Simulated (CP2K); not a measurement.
# HNO3 (nitric acid) at HF/3-21G

Aim: the vertical ionisation energy of HNO3 (nitric acid) at HF/3-21G, from 2 runs. 

The calculation is run with CP2K 2026.2.

5 further runs of the same task are left out: 4 that didn't finish, 1 set aside as unsound or not needed.

### Step 1. The molecule

The species is HNO3 (5 atoms), meant as a singlet with charge 0. As SMILES, `O=[N+]([O-])O`. Geometry: relaxed at PBE0-D4/def2-TZVP. This is one conformer, not always the lowest.

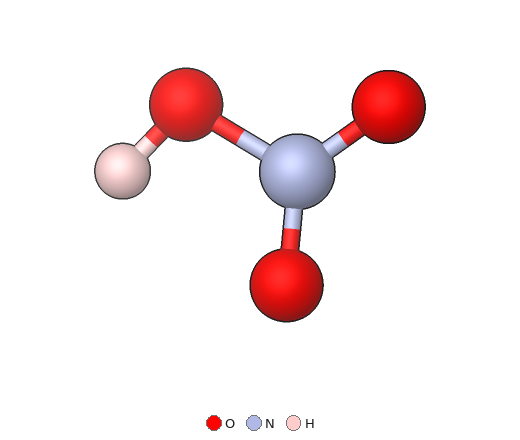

The structure, seen from a chosen angle (oxygen red, nitrogen light blue, hydrogen pink).

### Step 2. A single-point energy at HF/3-21G

calc.inp

```
&GLOBAL
  PROJECT calc
  RUN_TYPE ENERGY
  PRINT_LEVEL MEDIUM
&END GLOBAL

&FORCE_EVAL
  METHOD QUICKSTEP
  &DFT
    BASIS_SET_FILE_NAME ./3_21g.basis
    POTENTIAL_FILE_NAME POTENTIAL
    CHARGE 0
    MULTIPLICITY 1
    &QS
      METHOD GAPW
      EPS_DEFAULT 1.0E-10
    &END QS
    ! real-space grids
    &MGRID
      CUTOFF 280
      REL_CUTOFF 50
      NGRIDS 4
    &END MGRID
    &POISSON
      PERIODIC NONE
      POISSON_SOLVER MULTIPOLE
    &END POISSON
    ! self-consistent field
    &SCF
      SCF_GUESS ATOMIC
      EPS_SCF 1.0E-07
      MAX_SCF 150
      ADDED_MOS 5
      &DIAGONALIZATION
        ALGORITHM STANDARD
      &END DIAGONALIZATION
      &MIXING
        METHOD DIRECT_P_MIXING
        ALPHA 0.4
      &END MIXING
    &END SCF
    &XC
      &XC_FUNCTIONAL NONE
      &END XC_FUNCTIONAL
      &HF
        FRACTION 1
        &SCREENING
          EPS_SCHWARZ 1.0E-10
          SCREEN_ON_INITIAL_P F
        &END SCREENING
        &INTERACTION_POTENTIAL
          POTENTIAL_TYPE COULOMB
        &END INTERACTION_POTENTIAL
        &MEMORY
          MAX_MEMORY 1050
        &END MEMORY
      &END HF
    &END XC
    ! extra output
    &PRINT
      &MOMENTS
        PERIODIC F
        REFERENCE COM
        MAX_MOMENT 1
      &END MOMENTS
      &MO ON
        ENERGIES T
        OCCUPATION_NUMBERS T
        NDIGITS 6
        &EACH
          QS_SCF 0
        &END EACH
        ADD_LAST NUMERIC
      &END MO
      &LOWDIN ON
      &END LOWDIN
      &HIRSHFELD OFF
      &END HIRSHFELD
    &END PRINT
  &END DFT
  &SUBSYS
    &CELL
      ABC [angstrom] 9.2 9.1 8.5
      PERIODIC NONE
    &END CELL
    &COORD
      O      5.724155     4.329705     4.993335
      N      4.659375     4.365775     4.473025
      O      3.809845     3.521545     4.388285
      O      4.362205     5.578455     3.872875
      H      3.475845     5.432045     3.506665
    &END COORD
    &KIND O
      BASIS_SET 3-21G
      POTENTIAL ALL
      LEBEDEV_GRID 194
      RADIAL_GRID 100
    &END KIND
    &KIND N
      BASIS_SET 3-21G
      POTENTIAL ALL
      LEBEDEV_GRID 194
      RADIAL_GRID 100
    &END KIND
    &KIND H
      BASIS_SET 3-21G
      POTENTIAL ALL
      LEBEDEV_GRID 194
      RADIAL_GRID 100
    &END KIND
  &END SUBSYS
&END FORCE_EVAL
```

The run is started by

```
$ OMP_NUM_THREADS=1 cp2k.psmp -i calc.inp > calc.out 2>&1
```

Log:

```text
CP2K| version string:                                       CP2K version 2026.2
[...]
 GLOBAL| Method name                                                        CP2K
[...]
 GLOBAL| Run type                                                         ENERGY
[...]
 DFT| Spin restricted Kohn-Sham (RKS) calculation                            RKS
 DFT| Multiplicity                                                             1
[...]
 DFT| Charge                                                                   0
[...]
 QS| Method:                                                                GAPW
[...]
 QS| Density cutoff [a.u.]:                                                140.0
[...]
 QS| Relative density cutoff [a.u.]:                                        25.0
[...]
                             - Atoms:                                          5
[...]
                             - Spherical basis functions:                     38
[...]
 Number of electrons:                                                         32
[...]
     1 P_Mix/Diag. 0.40E+00    0.3     0.80440268      -279.0962719583 -2.79E+02
[...]
    22 DIIS/Diag.  0.15E-06    0.1     0.00000004      -277.8266047131 -2.84E-13
  *** SCF run converged in    22 steps ***
[...]
  Overlap energy of the core charge distribution:               0.00000019862795
  Self energy of the core charge distribution:               -267.94041138565962
  Core Hamiltonian energy:                                    -25.24762576736942
  Hartree energy:                                              76.47857741561238
  Exchange-correlation energy:                                  0.00000000000000
  Hartree-Fock Exchange energy:                               -31.44544909653059
[...]
                     Mulliken Population Analysis
 #  Atom  Element  Kind  Atomic population                           Net charge
       1     O        1          8.350594                             -0.350594
       2     N        2          6.247096                              0.752904
       3     O        1          8.405122                             -0.405122
       4     O        1          8.440028                             -0.440028
       5     H        3          0.557159                              0.442841
 # Total charge                             32.000000                 -0.000000
[...]
  Dipole moment [Debye]
    X= -0.2024256E+01 Y=  0.1179079E+01 Z= -0.1410284E+01  Total=      2.7343633
 ENERGY| Total FORCE_EVAL ( QS ) energy [hartree]           -277.826604713137783
[...]
```

It took 3.9 s on 1 thread of Arm Neoverse V2, shared host; peak memory 0.42 GiB.

### Step 3. The doublet cation

job.inp

```
&GLOBAL
 PROJECT_NAME job
 RUN_TYPE ENERGY
 PRINT_LEVEL MEDIUM
&END GLOBAL
&FORCE_EVAL
 METHOD QUICKSTEP
 &DFT
  BASIS_SET_FILE_NAME ./3_21g.basis
  POTENTIAL_FILE_NAME POTENTIAL
  CHARGE 1
  MULTIPLICITY 2
  UKS T
  &QS
   METHOD GAPW
   EPS_DEFAULT 1.0E-10
  &END QS
  &MGRID
   CUTOFF 280
   REL_CUTOFF 50
   NGRIDS 4
  &END MGRID
  &POISSON
   PERIODIC NONE
   POISSON_SOLVER MULTIPOLE
  &END POISSON
  &SCF
   SCF_GUESS ATOMIC
   EPS_SCF 1.0E-06
   MAX_SCF 40
   &OT ON
    MINIMIZER DIIS
    PRECONDITIONER FULL_ALL
   &END OT
   &OUTER_SCF
    EPS_SCF 1.0E-06
    MAX_SCF 8
   &END OUTER_SCF
  &END SCF
  &XC
   &XC_FUNCTIONAL NONE
   &END XC_FUNCTIONAL
   &HF
    FRACTION 1
    &SCREENING
     EPS_SCHWARZ 1.0E-10
     SCREEN_ON_INITIAL_P F
    &END SCREENING
    &INTERACTION_POTENTIAL
     POTENTIAL_TYPE COULOMB
    &END INTERACTION_POTENTIAL
    &MEMORY
     MAX_MEMORY 1050
    &END MEMORY
   &END HF
  &END XC
  &PRINT
   &MOMENTS
    PERIODIC F
    REFERENCE COM
    MAX_MOMENT 1
   &END MOMENTS
   &MO_CUBES
    NLUMO 3
    NHOMO -1
    WRITE_CUBE F
   &END MO_CUBES
   &LOWDIN ON
   &END LOWDIN
   &HIRSHFELD OFF
   &END HIRSHFELD
   &MO_MOLDEN ON
    NDIGITS 8
    NLUMO 3
   &END MO_MOLDEN
  &END PRINT
 &END DFT
 &SUBSYS
  &CELL
   ABC [angstrom] 9.2 9.1 8.5
   PERIODIC NONE
  &END CELL
  &COORD
   SCALED T
   O    0.62219076   0.47579176   0.58745118
   N    0.50645380   0.47975549   0.52623824
   O    0.41411359   0.38698297   0.51626882
   O    0.47415272   0.61301703   0.45563235
   H    0.37780924   0.59692802   0.41254882
  &END COORD
  &KIND O
   BASIS_SET 3-21G
   POTENTIAL ALL
   LEBEDEV_GRID 194
   RADIAL_GRID 100
  &END KIND
  &KIND N
   BASIS_SET 3-21G
   POTENTIAL ALL
   LEBEDEV_GRID 194
   RADIAL_GRID 100
  &END KIND
  &KIND H
   BASIS_SET 3-21G
   POTENTIAL ALL
   LEBEDEV_GRID 194
   RADIAL_GRID 100
  &END KIND
 &END SUBSYS
&END FORCE_EVAL
```

The run is started by

```
$ OMP_NUM_THREADS=1 cp2k.psmp -i job.inp -o job.out
```

Log:

```text
CP2K| version string:                                       CP2K version 2026.2
[...]
 GLOBAL| Method name                                                        CP2K
[...]
 GLOBAL| Run type                                                         ENERGY
[...]
 DFT| Spin unrestricted (spin-polarized) Kohn-Sham calculation               UKS
 DFT| Multiplicity                                                             2
[...]
 DFT| Charge                                                                   1
[...]
 QS| Method:                                                                GAPW
[...]
 QS| Density cutoff [a.u.]:                                                140.0
[...]
 QS| Relative density cutoff [a.u.]:                                        25.0
[...]
                             - Atoms:                                          5
[...]
                             - Spherical basis functions:                     38
[...]
 Number of electrons:                                                         16
[...]
     1 OT DIIS     0.15E+00    0.4     0.27397109      -259.5661404178 -2.60E+02
[...]
    27 OT DIIS     0.15E+00    0.2     0.00000094      -277.4459012607 -2.85E-09
  *** SCF run converged in    27 steps ***
[...]
  Overlap energy of the core charge distribution:               0.00000019862804
  Self energy of the core charge distribution:               -267.94041138565962
  Core Hamiltonian energy:                                    -25.72785573060328
  Hartree energy:                                              77.00989692046838
  Exchange-correlation energy:                                  0.00000000000000
  Hartree-Fock Exchange energy:                               -31.12973323825908
[...]
                     Mulliken Population Analysis
 #  Atom  Element  Kind  Atomic population (alpha,beta) Net charge  Spin moment
       1     O        1         4.417776     3.536665     0.045559     0.881111
       2     N        2         2.785040     3.492792     0.722168    -0.707752
       3     O        1         4.441103     3.540642     0.018255     0.900461
       4     O        1         4.108044     4.186420    -0.294464    -0.078376
       5     H        3         0.248037     0.243481     0.508482     0.004556
 # Total charge and spin       16.000000    15.000000     1.000000     1.000000
[...]
  Dipole moment [Debye]
    X= -0.2005275E+01 Y= -0.2275181E+00 Z= -0.8684743E+00  Total=      2.1970754
[...]
 HOMO - LUMO gap [eV] :   15.174658
 ENERGY| Total FORCE_EVAL ( QS ) energy [hartree]           -277.445901260713072
[...]
```

Run time: 17 s. Hardware: 1 thread of Arm Neoverse V2, shared host; peak memory 0.44 GiB.

### Step 4. Outcome

Level: HF/3-21G.

| quantity | value |
| --- | --- |
| singlet HNO3: total energy | -277.82660 Eh |
| singlet HNO3: dipole moment | 2.73 D |
| singlet HNO3: HOMO energy | -13.01 eV |
| singlet HNO3: LUMO energy | 2.42 eV |
| singlet HNO3: HOMO–LUMO gap | 15.43 eV |
| doublet cation: total energy | -277.44590 Eh |
| doublet cation: HOMO energy (highest over α and β) | -23.21 eV |
| doublet cation: LUMO energy (lowest over α and β) | -8.20 eV |
| doublet cation: ⟨S²⟩ | 1.091 |
| vertical ionisation energy (to the doublet cation) | 10.359 eV |

In words: The vertical ionisation energy comes to 10.36 eV (239 kcal/mol). The negative HOMO energy of the first species, 13.01 eV, lies 2.66 eV above that difference. ⟨S²⟩ (doublet cation) is 1.09 where a pure doublet has 0.75: the reference is spin-contaminated.
